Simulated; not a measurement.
# States layer by layer in Rb/Pt(100)

The density of states of Rb/Pt(100), projected onto the atoms of each layer (PBE, 6 × 6 k-points in the plane). Symbols along the top name the layers, the dashed line is the Fermi level. The brightest or darkest 1 % of values share one colour.

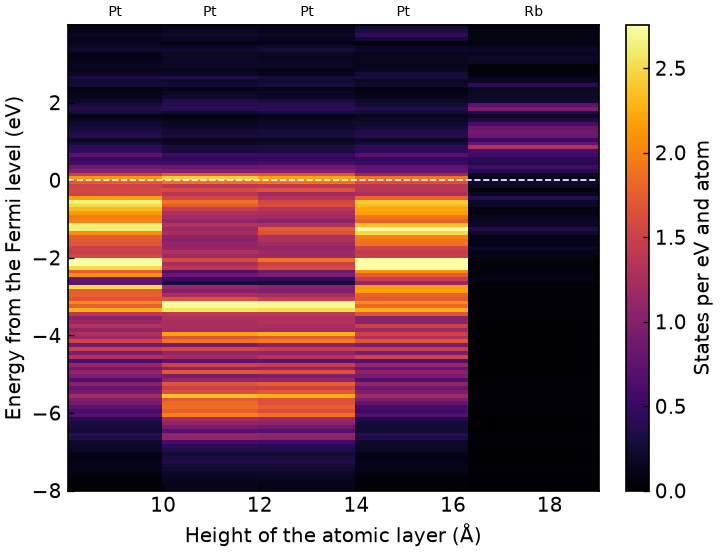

Within 1 eV of the Fermi level the Pt layer at 9.0 Å has the most states, 1.43 per eV and atom, and the Rb layer at 17.7 Å (one atom a cell, where full layers have four) the fewest, 0.35. There is one Rb atom to 30.7 Å² of surface. Rb sits on the upper face alone, in hollows; whether it would rather sit elsewhere isn't told here. The lower face is bare. Spin–orbit coupling is left out.

Unless a measurement is named, the values are calculated.

Measured cost: 4.7 min on 4 threads of Arm Neoverse V2, shared host (relaxation of atoms and DOS, PBE, RbPt16, 17 atoms, k-mesh 6×6×1, cutoff 420 eV).
